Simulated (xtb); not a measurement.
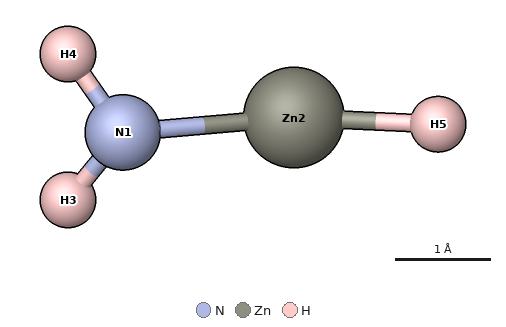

Figure 1. The input geometry (ball-and-stick view, seen at a tilt; atoms are numbered from 1 in the order of the input). Sticks mark near contacts. Bond lengths as drawn: H–N 1.01 Å, H–Zn 1.54 Å and N–Zn 1.88 Å.

**Run report: ZnNH3, frequency calculation**

The run: frequency calculation of ZnNH3. Method and program: GFN1-xTB (xtb 6.7.1).

The geometry was optimised with GFN1-xTB.

## Input (mol.xyz)
```
5

N     -0.133999    -0.827571    -0.073572
Zn     0.205166     1.011893     0.061533
H     -1.018232    -1.148476    -0.437457
H      0.080324    -1.434919     0.702603
H      0.916741     2.325572    -0.294607
```

## File xcontrol
```
$hess
   sccacc=0.005
$end
```

Run on 1 thread of Intel Xeon @ 2.70GHz, 189 GiB of memory available, shared host.

Launch command:
```bash
xtb mol.xyz -I xcontrol --hess --gfn 1 | tee mol.out
```

## Output
```
* xtb version 6.7.1
   ID    Z sym.   atoms
    1    7 N      1
    2   30 Zn     2
    3    1 H      3-5

           -------------------------------------------------
          |                Calculation Setup                |
           -------------------------------------------------

          program call               : xtb mol.xyz -I xcontrol --hess --gfn 1
          coordinate file            : mol.xyz
          omp threads                :                     1

           -------------------------------------------------
          |                 G F N 1 - x T B                 |
           -------------------------------------------------

      * Hamiltonian:
        H0-scaling (s, p, d)           1.850000    2.250000    2.000000
        zeta-weighting                 0.000000
      * Dispersion:
        s8                             2.400000
        a1                             0.630000
        a2                             5.000000
        s9                             0.000000
      * Repulsion:
        kExp                           1.500000
        rExp                           1.000000
      * Coulomb:
        alpha                          2.000000
        third order                    atomic
        anisotropic                    false
      * Halogen bond correction:
        rad-scale                      1.300000
        damping                        0.440000

          ...................................................
          :                      SETUP                      :
          :.................................................:
          :  # basis functions                  14          :
          :  # atomic orbitals                  14          :
          :  # shells                           10          :
          :  # electrons                        10          :
          :  # halogen bonds                     0          :
          :  max. iterations                   250          :
          :  Hamiltonian                  GFN1-xTB          :
          :  restarted?                      false          :
          :  GBSA solvation                  false          :
          :  PC potential                    false          :
          :  electronic temp.          300.0000000     K    :
          :  accuracy                    1.0000000          :
          :  -> integral cutoff          0.2500000E+02      :
          :  -> integral neglect         0.1000000E-07      :
          :  -> SCF convergence          0.1000000E-05 Eh   :
          :  -> wf. convergence          0.2000000E-04 e    :
          :  Broyden damping             0.4000000          :
          :  net charge                          0          :
          :  unpaired electrons                  0          :
          ...................................................

 iter      E             dE          RMSdq      gap      omega  full diag
   1     -5.5830759 -0.558308E+01  0.578E+00    3.29       0.0  T
   2     -5.6241187 -0.410427E-01  0.423E+00    4.72       1.0  T
   3     -5.6337702 -0.965154E-02  0.220E+00    4.02       1.0  T
   4     -5.6337181  0.520972E-04  0.262E-01    4.01       1.0  T
   5     -5.6340195 -0.301357E-03  0.136E-01    4.16       1.0  T
   6     -5.6341084 -0.889904E-04  0.151E-02    4.10       3.0  T
   7     -5.6341099 -0.145202E-05  0.178E-03    4.11      25.1  T
   8     -5.6341099 -0.469850E-08  0.136E-03    4.11      32.9  T
   9     -5.6341099 -0.895299E-08  0.211E-06    4.11   21192.5  T
  10     -5.6341099 -0.257572E-13  0.504E-08    4.11  100000.0  T

   *** convergence criteria satisfied after 10 iterations ***

         #    Occupation            Energy/Eh            Energy/eV
      -------------------------------------------------------------
         1        2.0000           -0.6926783             -18.8487
         2        2.0000           -0.4992532             -13.5854
         3        2.0000           -0.4835445             -13.1579
         4        2.0000           -0.4180702             -11.3763
         5        2.0000           -0.3653574              -9.9419 (HOMO)
         6                         -0.2144324              -5.8350 (LUMO)
         7                         -0.1662606              -4.5242
         8                         -0.1005629              -2.7365
         9                         -0.0777790              -2.1165
        10                         -0.0108510              -0.2953
       ...                                ...                  ...
        14                          0.6648262              18.0908
      -------------------------------------------------------------
                  HL-Gap            0.1509250 Eh            4.1069 eV
             Fermi-level           -0.2898949 Eh           -7.8884 eV

 SCC (total)                   0 d,  0 h,  0 min,  0.002 sec
 SCC setup                      ...        0 min,  0.000 sec (  3.120%)
 Dispersion                     ...        0 min,  0.000 sec (  1.054%)
 classical contributions        ...        0 min,  0.000 sec (  0.489%)
 integral evaluation            ...        0 min,  0.000 sec ( 18.263%)
 iterations                     ...        0 min,  0.001 sec ( 42.446%)
 molecular gradient             ...        0 min,  0.001 sec ( 29.775%)
 printout                       ...        0 min,  0.000 sec (  4.561%)

         :::::::::::::::::::::::::::::::::::::::::::::::::::::
         ::                     SUMMARY                     ::
         :::::::::::::::::::::::::::::::::::::::::::::::::::::
         :: total energy              -5.588526838279 Eh    ::
         :: gradient norm              0.000040689594 Eh/a0 ::
         :: HOMO-LUMO gap              4.106878532582 eV    ::
         ::.................................................::
         :: SCC energy                -5.634109908192 Eh    ::
         :: -> electrostatic           0.033527825459 Eh    ::
         :: repulsion energy           0.046352245663 Eh    ::
         :: dispersion energy         -0.000769175750 Eh    ::
         :: halogen bond corr.         0.000000000000 Eh    ::
         :: add. restraining           0.000000000000 Eh    ::
         :: total charge              -0.000000000000 e     ::
         :::::::::::::::::::::::::::::::::::::::::::::::::::::

           -------------------------------------------------
          |                Numerical Hessian                |
           -------------------------------------------------
step length          :   0.00500
SCC accuracy         :   0.00500
Hessian scale factor :   1.00000
frozen atoms in %    :   0.00000    0
RMS gradient         :   0.00004
estimated CPU  time      0.00 min

writing file <hessian>.

 projected vibrational frequencies (cm⁻¹)
eigval :       -0.00    -0.00     0.00     0.00     0.00     0.00
eigval :      155.58   268.02   454.56   544.54   556.60  1537.07
eigval :     1680.72  3460.15  3504.42
           -------------------------------------------------
          |                Property Printout                |
           -------------------------------------------------

    * Orbital Energies and Occupations

         #    Occupation            Energy/Eh            Energy/eV
      -------------------------------------------------------------
         1        2.0000           -0.6926783             -18.8487
         2        2.0000           -0.4992532             -13.5854
         3        2.0000           -0.4835445             -13.1579
         4        2.0000           -0.4180702             -11.3763
         5        2.0000           -0.3653574              -9.9419 (HOMO)
         6                         -0.2144324              -5.8350 (LUMO)
         7                         -0.1662606              -4.5242
         8                         -0.1005629              -2.7365
         9                         -0.0777790              -2.1165
        10                         -0.0108510              -0.2953
        11                          0.0072908               0.1984
Molecule has the following symmetry elements: (sigma)
It seems to be the Cs point group
        12                          0.3082655               8.3883
        13                          0.5136333              13.9767
        14                          0.6648262              18.0908
      -------------------------------------------------------------
                  HL-Gap            0.1509250 Eh            4.1069 eV
             Fermi-level           -0.2898949 Eh           -7.8884 eV

  Mulliken/CM5 charges         n(s)   n(p)   n(d)
     1N    -0.62799 -1.11378   1.482  4.146  0.000
     2Zn    0.39219  0.50269   1.047  0.561  0.000
     3H     0.18670  0.37136   0.813  0.000  0.000
     4H     0.18670  0.37136   0.813  0.000  0.000
     5H    -0.13759 -0.13162   1.138  0.000  0.000

Wiberg/Mayer (AO) data.
largest (>0.10) Wiberg bond orders for each atom

 ---------------------------------------------------------------------------
     #   Z sym  total        # sym  WBO       # sym  WBO       # sym  WBO
 ---------------------------------------------------------------------------
     1   7 N    3.019 --     2 Zn   1.011     4 H    0.939     3 H    0.939
                             5 H    0.130
     2  30 Zn   1.901 --     1 N    1.011     5 H    0.846
     3   1 H    0.970 --     1 N    0.939
     4   1 H    0.970 --     1 N    0.939
     5   1 H    0.986 --     2 Zn   0.846     1 N    0.130
 ---------------------------------------------------------------------------

Topologies differ in total number of bonds
Writing topology from bond orders to xtbtopo.mol

 dipole moment from electron density (au)
     X       Y       Z
  -0.7697  -0.3735   0.6480  total (Debye):    2.728

           -------------------------------------------------
          |               Frequency Printout                |
           -------------------------------------------------
 projected vibrational frequencies (cm⁻¹)
eigval :       -0.00    -0.00     0.00     0.00     0.00     0.00
eigval :      155.58   268.02   454.56   544.54   556.60  1537.07
eigval :     1680.72  3460.15  3504.42
 reduced masses (amu)
   1: 15.59   2: 50.04   3: 56.76   4: 54.82   5: 16.71   6:  9.54   7:  2.06   8:  5.25
   9: 22.17  10:  2.96  11:  3.72  12:  2.07  13:  1.89  14:  1.57  15:  2.07
 IR intensities (km·mol⁻¹)
   1:  9.09   2:  7.96   3:  9.91   4:  0.08   5:  6.75   6:106.07   7: 10.27   8:237.41
   9: 46.63  10:220.63  11:219.05  12:  9.61  13:647.70  14:  2.35  15: 13.08
 Raman intensities (Ä⁴*amu⁻¹)
   1:  0.00   2:  0.00   3:  0.00   4:  0.00   5:  0.00   6:  0.00   7:  0.00   8:  0.00
   9:  0.00  10:  0.00  11:  0.00  12:  0.00  13:  0.00  14:  0.00  15:  0.00
 output can be read by thermo (or use thermo option).
 writing <g98.out> molden fake output.
 recommended (thermochemical) frequency scaling factor: 1.0
           -------------------------------------------------
          |             Thermodynamic Functions             |
           -------------------------------------------------

cs  symmetry found (for desy threshold:  0.10E+00) used in thermo

          ...................................................
          :                      SETUP                      :
          :.................................................:
          :  # frequencies                           9      :
          :  # imaginary freq.                       0      :
          :  linear?                             false      :
          :  only rotor calc.                    false      :
          :  symmetry                               cs      :
          :  rotational number                       1      :
          :  scaling factor                  1.0000000      :
          :  rotor cutoff                   50.0000000 cm⁻¹ :
          :  imag. cutoff                  -20.0000000 cm⁻¹ :
          :.................................................:

    mode    ω/cm⁻¹     T·S(HO)/kcal·mol⁻¹    T·S(FR)/kcal·mol⁻¹   T·S(vib)
   ------------------------------------------------------------------------
       1    155.58    -0.77605 ( 98.94%)    -0.71939 (  1.06%)    -0.77546
       2    268.02    -0.47971 ( 99.88%)    -0.55863 (  0.12%)    -0.47980
   ------------------------------------------------------------------------

   temp. (K)  partition function   enthalpy   heat capacity  entropy
                                   cal/mol     cal/K/mol   cal/K/mol   J/K/mol
 298.15  VIB   3.40                 1092.225      7.351      6.094
         ROT  0.549E+04              888.752      2.981     20.094
         INT  0.187E+05             1980.978     10.332     26.189
         TR   0.724E+27             1481.254      4.968     39.124
         TOT                        3462.2316    15.2999    65.3122   273.2661

       T/K    H(0)-H(T)+PV         H(T)/Eh          T*S/Eh         G(T)/Eh
   ------------------------------------------------------------------------
    298.15    0.551742E-02    0.332237E-01    0.310319E-01    0.219178E-02
   ------------------------------------------------------------------------

         :::::::::::::::::::::::::::::::::::::::::::::::::::::
         ::                  THERMODYNAMIC                  ::
         :::::::::::::::::::::::::::::::::::::::::::::::::::::
         :: total free energy          -5.586335059439 Eh   ::
         ::.................................................::
         :: total energy               -5.588526838279 Eh   ::
         :: zero point energy           0.027706278872 Eh   ::
         :: G(RRHO) w/o ZPVE           -0.025514500032 Eh   ::
         :: G(RRHO) contrib.            0.002191778840 Eh   ::
         :::::::::::::::::::::::::::::::::::::::::::::::::::::

           -------------------------------------------------
          | TOTAL ENERGY               -5.588526838279 Eh   |
          | TOTAL ENTHALPY             -5.555303142187 Eh   |
          | TOTAL FREE ENERGY          -5.586335059439 Eh   |
          | GRADIENT NORM               0.000040689643 Eh/α |
          | HOMO-LUMO GAP               4.106878536401 eV   |
           -------------------------------------------------

------------------------------------------------------------------------
------------------------------------------------------------------------
 total:
 *  cpu-time:     0 d,  0 h,  0 min,  0.056 sec
 * ratio c/w:     0.989 speedup
 SCF:
 *  cpu-time:     0 d,  0 h,  0 min,  0.002 sec
 * ratio c/w:     0.969 speedup
 analytical hessian:
 *  cpu-time:     0 d,  0 h,  0 min,  0.048 sec
 * ratio c/w:     0.990 speedup
```

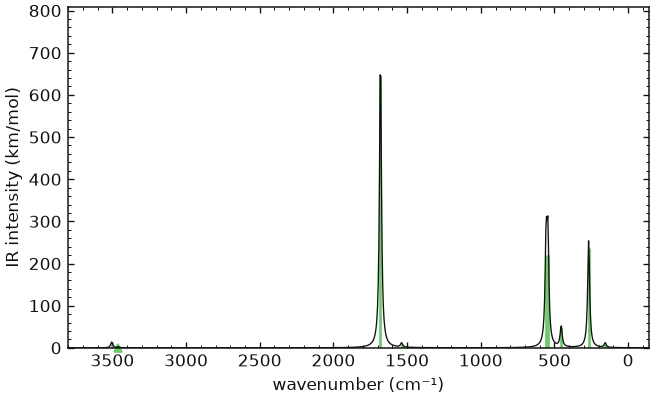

Figure 2. Harmonic infrared spectrum, unscaled: sticks (degenerate modes added up, dark ones marked on the axis) with a Lorentzian envelope of 16 cm⁻¹ full width, scaled to the tallest stick. 9 modes from 156 to 3504 cm⁻¹, none imaginary. The strongest line is at 1681 cm⁻¹ (648 km/mol). All modes, in cm⁻¹ (km/mol): 156 (10.3), 268 (237), 455 (47), 545 (221), 557 (219), 1537 (9.6), 1681 (648), 3460 (2.3), 3504 (13.1).

## Results in brief

```json
{"quantity": "outcome", "value": "converged"}
{"quantity": "electrons treated", "value": "10"}
{"quantity": "total energy", "value": "−5.588527 hartree"}
{"quantity": "dispersion energy", "value": "−0.000769 hartree"}
{"quantity": "basis functions", "value": "14"}
{"quantity": "HOMO", "value": "−9.94 eV"}
{"quantity": "LUMO", "value": "−5.83 eV"}
{"quantity": "zero-point energy", "value": "0.027706 hartree"}
{"quantity": "dipole moment", "value": "2.73 D"}
{"quantity": "wavenumbers, lowest and highest", "value": "156 and 3504 cm⁻¹"}
{"quantity": "peak memory", "value": "0.072 GiB"}
```
